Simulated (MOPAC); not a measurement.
# Run report: CH3FSSn (charge +1), single-point calculation

System: CH3FSSn, charge +1, multiplicity 2.
Method: PM7, unrestricted, dispersion built in (MOPAC 23.2.5).

The geometry was optimised with PM7.

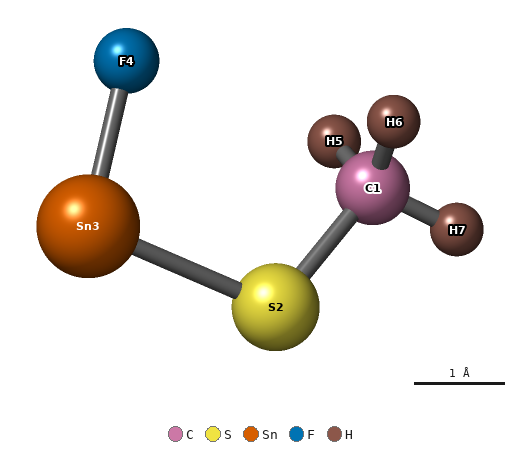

**Figure 1.** The structure as given in the input (ball-and-stick view, seen at a tilt; atoms are numbered from 1 in the order of the input). Sticks mark near contacts. Bond lengths as drawn: C–H 1.10 Å, C–S 1.83 Å, F–Sn 1.95 Å and S–Sn 2.40 Å.

Results in brief:

| quantity | value |
| --- | --- |
| outcome | converged |
| total energy | −32.616901 hartree |
| dispersion energy | −0.000196 hartree |
| heat of formation | 143.49 kcal/mol |
| basis functions | 24 |
| ⟨S²⟩ | 0.794 |
| hardware | 1 thread of Arm Neoverse V1, 24 GiB of memory available, shared host |
| peak memory | 0.073 GiB |

Notes:

MOPAC's energies along a path are heats of formation.

The input (run.mop):
```
PM7 CHARGE=1 1SCF UHF DISP DOUBLET AUX(PRECISION=6) T=10M THREADS=1
CH3FSSn charge 1

C -0.888984 1 -0.083485 1 0.474227 1
S -0.080007 1 -1.274654 1 -0.660387 1
Sn 2.038473 1 -0.420013 1 -1.389998 1
F 1.931576 1 1.249409 1 -0.385522 1
H -0.297128 1 0.102154 1 1.376697 1
H -1.094225 1 0.878356 1 -0.007377 1
H -1.848487 1 -0.521806 1 0.781117 1
```

Command:
```bash
mopac run.mop
```

Log:
```
MOPAC v23.2.5
PM7 CALCULATION RESULTS

 *  PM7        - The PM7 Hamiltonian to be used
 *  DOUBLET    - SPIN STATE DEFINED AS A DOUBLET
 *  UHF        - UNRESTRICTED HARTREE-FOCK CALCULATION
 *
 *
 *
 *                 CHARGE ON SYSTEM = +1
 *
 *
 *
 *  1SCF       - DO 1 SCF AND THEN STOP
 *  THREADS=1  - MULTI-THREADING NOT USED
 *  AUX        - OUTPUT AUXILIARY INFORMATION
 *  DISP       - PRINT DISPERSION AND HYDROGEN BOND ENERGIES
PM7 CHARGE=1 1SCF UHF DISP DOUBLET AUX(PRECISION=6) T=10M THREADS=1
 CH3FSSn charge 1

   ATOM   CHEMICAL          X               Y               Z
  NUMBER   SYMBOL      (ANGSTROMS)     (ANGSTROMS)     (ANGSTROMS)

     1       C         -0.88898400  *  -0.08348500  *   0.47422700  *
     2       S         -0.08000700  *  -1.27465400  *  -0.66038700  *
     3      Sn          2.03847300  *  -0.42001300  *  -1.38999800  *
     4       F          1.93157600  *   1.24940900  *  -0.38552200  *
     5       H         -0.29712800  *   0.10215400  *   1.37669700  *
     6       H         -1.09422500  *   0.87835600  *  -0.00737700  *
     7       H         -1.84848700  *  -0.52180600  *   0.78111700  *

          CARTESIAN COORDINATES

    NO.       ATOM           X           Y           Z

     1         C         -0.8890     -0.0835      0.4742
     2         S         -0.0800     -1.2747     -0.6604
     3        Sn          2.0385     -0.4200     -1.3900
     4         F          1.9316      1.2494     -0.3855
     5         H         -0.2971      0.1022      1.3767
     6         H         -1.0942      0.8784     -0.0074
     7         H         -1.8485     -0.5218      0.7811

           Empirical Formula: C H3 S Sn F  =     7 atoms

      MOLECULAR POINT GROUP   :   Cs

 DOUBLET STATE CALCULATION

          UHF CALCULATION, NO. OF ALPHA ELECTRONS =   12
                           NO. OF BETA  ELECTRONS =   11

 -------------------------------------------------------------------------------
 PM7 CHARGE=1 1SCF UHF DISP DOUBLET AUX(PRECISION=6) T=10M THREADS=1
 CH3FSSn charge 1

     1SCF WAS SPECIFIED, SO BFGS WAS NOT USED
     SCF FIELD WAS ACHIEVED

                              PM7 CALCULATION

          FINAL HEAT OF FORMATION =        143.48536 KCAL/MOL =     600.34276 KJ/MOL

          TOTAL ENERGY            =     -20467.41426 KCAL/MOL = ELECTRONIC ENERGY + CORE-CORE REPULSION
          ENERGY OF ATOMS         =      20611.02265 KCAL/MOL
                              SUM =        143.60839 KCAL/MOL
          DISPERSION ENERGY       =         -0.12302 KCAL/MOL
                              SUM =        143.48536 KCAL/MOL = FINAL HEAT OF FORMATION

          TOTAL ENERGY            =       -887.55109 EV
          ELECTRONIC ENERGY       =      -2033.10720 EV
          CORE-CORE REPULSION     =       1145.55611 EV
          COSMO AREA              =        131.78 SQUARE ANGSTROMS
          COSMO VOLUME            =        127.67 CUBIC ANGSTROMS

          IONIZATION POTENTIAL    =         13.758177 EV
          ALPHA SOMO LUMO (EV)    =        -13.758 -6.170
          BETA  SOMO LUMO (EV)    =        -13.831 -7.120
          NO. OF ALPHA ELECTRONS  =         12
          NO. OF BETA  ELECTRONS  =         11
          MOLECULAR WEIGHT        =        184.7831         POINT GROUP:  Cs

          MOLECULAR DIMENSIONS (Angstroms)

            Atom       Atom       Distance
            H     7   Sn     3     4.45338
            F     4    S     2     2.76992
            H     5    H     6     1.77580

          SCF CALCULATIONS        =          1

          WALL-CLOCK TIME         =      0.016 SECONDS
          COMPUTATION TIME        =      0.016 SECONDS

   ATOM   CHEMICAL          X               Y               Z
  NUMBER   SYMBOL      (ANGSTROMS)     (ANGSTROMS)     (ANGSTROMS)

     1       C         -0.88898400  *  -0.08348500  *   0.47422700  *
     2       S         -0.08000700  *  -1.27465400  *  -0.66038700  *
     3      Sn          2.03847300  *  -0.42001300  *  -1.38999800  *
     4       F          1.93157600  *   1.24940900  *  -0.38552200  *
     5       H         -0.29712800  *   0.10215400  *   1.37669700  *
     6       H         -1.09422500  *   0.87835600  *  -0.00737700  *
     7       H         -1.84848700  *  -0.52180600  *   0.78111700  *

                             CARTESIAN COORDINATES

   1    C       -0.888984000    -0.083485000     0.474227000
   2    S       -0.080007000    -1.274654000    -0.660387000
   3   Sn        2.038473000    -0.420013000    -1.389998000
   4    F        1.931576000     1.249409000    -0.385522000
   5    H       -0.297128000     0.102154000     1.376697000
   6    H       -1.094225000     0.878356000    -0.007377000
   7    H       -1.848487000    -0.521806000     0.781117000

           Empirical Formula: C H3 S Sn F  =     7 atoms

      MOLECULAR POINT GROUP   :   Cs

          ALPHA EIGENVALUES
 -42.70894 -31.60582 -26.23811 -19.92404 -19.33871 -19.14297 -18.72531 -18.63620
 -17.68909 -17.08216 -14.91258 -13.75818  -6.17031  -5.73559  -5.08513  -4.44954
  -4.34185  -4.25302  -4.22394  -4.06263  -2.51119   1.25679   1.26126   2.32963

           BETA EIGENVALUES
 -42.78941 -31.77362 -26.34431 -19.62609 -19.27009 -19.04565 -18.64534 -18.63996
 -17.36497 -14.80209 -13.83075  -7.12020  -5.16494  -4.76707  -4.68337  -4.37291
  -4.27499  -4.21246  -3.64018  -2.81548  -2.36473   1.25697   1.26051   2.32987

              NET ATOMIC CHARGES AND DIPOLE CONTRIBUTIONS

  ATOM NO.   TYPE          CHARGE      No. of ELECS.   s-Pop       p-Pop       d-Pop
    1          C          -0.477820        4.4778     1.08085     3.39697
    2          S           0.059503        5.9405     1.90148     3.92268     0.11635
    3         Sn           1.302510        2.6975     0.98484     1.71265
    4          F          -0.471368        7.4714     1.96806     5.50331
    5          H           0.190285        0.8097     0.80971
    6          H           0.190286        0.8097     0.80971
    7          H           0.206605        0.7934     0.79340
 DIPOLE           X         Y         Z       TOTAL
 POINT-CHG.     0.477    -3.496    -2.249     4.184
 HYBRID         0.454     2.181     0.974     2.432
 SUM            0.932    -1.314    -1.275     2.055

          ATOMIC ORBITAL ELECTRON POPULATIONS

     Atom    s        px        py        pz      x^2-y^2     xz        z^2       yz        xy
    1  C   1.08085   1.15737   1.12370   1.11590
    2  S   1.90148   1.14269   1.28482   1.49516   0.02485   0.03018   0.01510   0.02854   0.01768
    3 Sn   0.98484   0.76291   0.51958   0.43015
    4  F   1.96806   1.97755   1.67696   1.84880
    5  H   0.80971
    6  H   0.80971
    7  H   0.79340

                    (SZ)    =    0.500000
                    (S**2)  =    0.794036

          ATOMIC ORBITAL SPIN POPULATIONS

    Atom   Total    s     px     py     pz   x^2-y^2  xz     z^2    yz     xy
         Atomic
    1  C  0.0116  0.001  0.003  0.004  0.004
    2  S -0.1811  0.003 -0.085 -0.055 -0.047  0.000  0.002  0.000  0.000  0.000
    3 Sn  1.2102  0.456  0.336  0.170  0.247
    4  F -0.0374 -0.001  0.003 -0.030 -0.010
    5  H -0.0012 -0.001
    6  H -0.0013 -0.001
    7  H -0.0009 -0.001

 *                    *
 * JOB ENDED NORMALLY *
 *                    *

 TOTAL JOB TIME:             0.02 SECONDS

 == MOPAC DONE ==
```
